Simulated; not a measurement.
# Rb$_{6}$Ir: what the fields show

Input

```
crystal:
  lattice:
    - [10.9616226604, 0.0, 0.0]
    - [0.0, 10.9616226604, 0.0]
    - [0.0, 0.0, 10.9616226604]
  atoms:
    - { symbol: Rb, position: [0.0, 0.0, 0.3048162566] }
    - { symbol: Rb, position: [0.0, 0.0, 0.6951837434] }
    - { symbol: Rb, position: [0.3048162566, 0.0, 0.0] }
    - { symbol: Rb, position: [0.6951837434, 0.0, 0.0] }
    - { symbol: Rb, position: [0.0, 0.3048162566, 0.0] }
    - { symbol: Rb, position: [0.0, 0.6951837434, 0.0] }
    - { symbol: Ir, position: [0.5, 0.5, 0.5], spin: 2.53 }
basis:
  ecutwfc: 420
kpoints:
  mp_grid: { grid: [4, 4, 4] }
hamiltonian:
  xc: pbe
scf:
  occupations: { method: gaussian, width: 0.1 }
output:
  forces: true
  stress: true
  eigenvalues: true
  populations: true
  write_density: true
  write_potential: true
  elf: true
  volumetric_format: npy
magnetization:
  spin_polarized: true
relax:
  adjacent_minimum: "off"
  f_tol: 0.01
  max_steps: 80
  cell: { stress_tol: 0.05 }
```

Launched as:

```sh
dft run input.yaml --threads 1 --pin off --max-ram 2560MiB --backend cpu --events-out ev --progress --plain --runs-dir out
```

Below, planes, directions and counts refer to the conventional cell (a = 11.25 Å, b = 11.25 Å, c = 11.25 Å, α = 90.00°, β = 90.00°, γ = 90.00°).

The fields are those of the run's last geometry, not of the input's.

Space group Pm-3m; a structure generated by program, which may or may not match a known phase; spin-polarised.

Method: DFT PBE, scalar-relativistic, plane waves, PAW.

In a PAW calculation such maps are meaningful between the atoms, not at the nuclei.

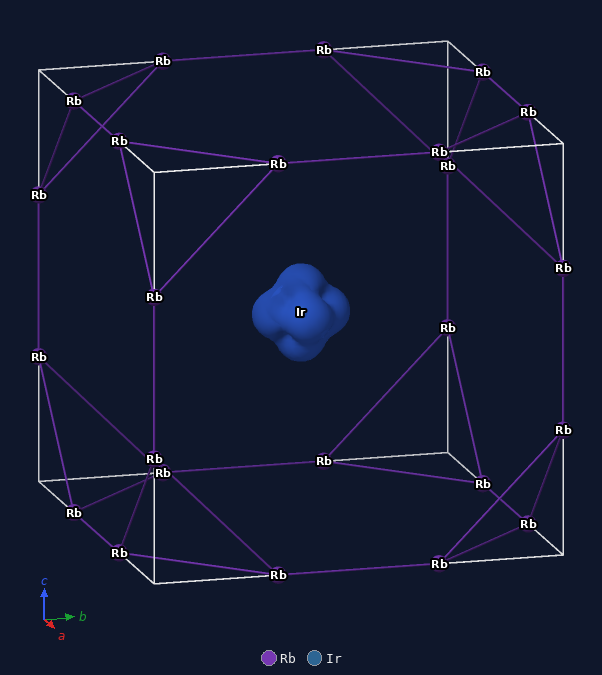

Figure 1. Isosurface of the magnetisation density (up minus down) at +0.1 e/Å³ (blue), seen slightly off an axis. Sticks mark near contacts.

Question: Describe the spin distribution.

Answer: The spin density sits on Ir: +2.4 μB in one cell of 7 atoms: parallel moments, as they must be, since the calculation's own cell holds one magnetic site. The cell of the calculation (7 atoms) carries 2.5 μB of net spin moment.

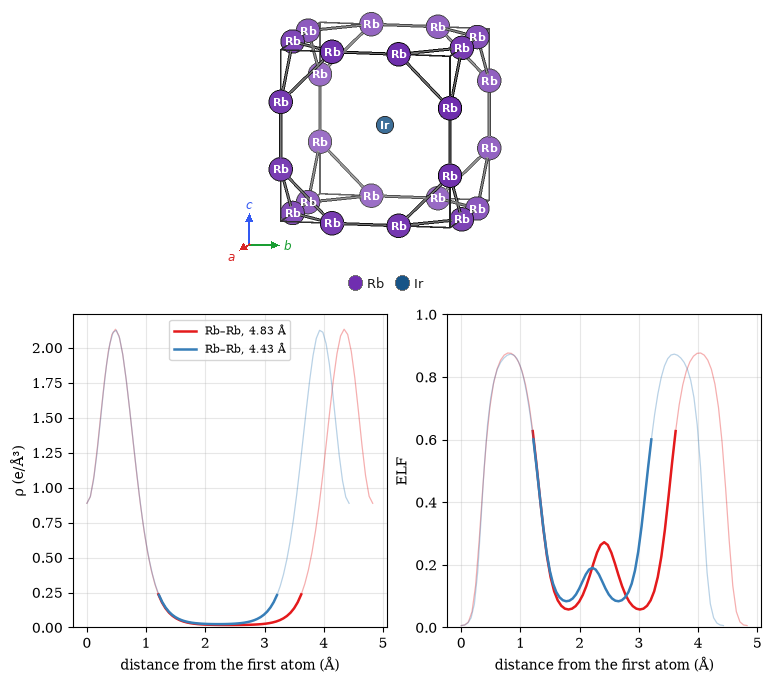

Figure 2. Valence pseudo-density and ELF along straight lines between neighbouring atoms. Thin, pale parts lie inside the atomic spheres. The structure is drawn too.

Question: What can be read from the curves?

Answer: Rb–Rb (4.83 Å): ρ at the midpoint is about 0.02 e/Å³; the ELF is about 0.25 at the midpoint: no localised pair shows between them.
Rb–Rb (4.43 Å): the density is about 0.02 e/Å³ at the midpoint; the ELF is about 0.20 at the midpoint (no localised pair shows between them).

Question: Does the calculation make it a metal, or give it a gap?

Answer: It is metallic or semimetallic at this level of theory: no gap opens.

Timing: the PBE cell relaxation behind this (7 atoms in its input) took 5.4 min of wall time on one thread of Intel Xeon 6975P-C (Granite Rapids), with a peak memory of 1.9 GiB. The host was shared with other jobs. The program was a development build.
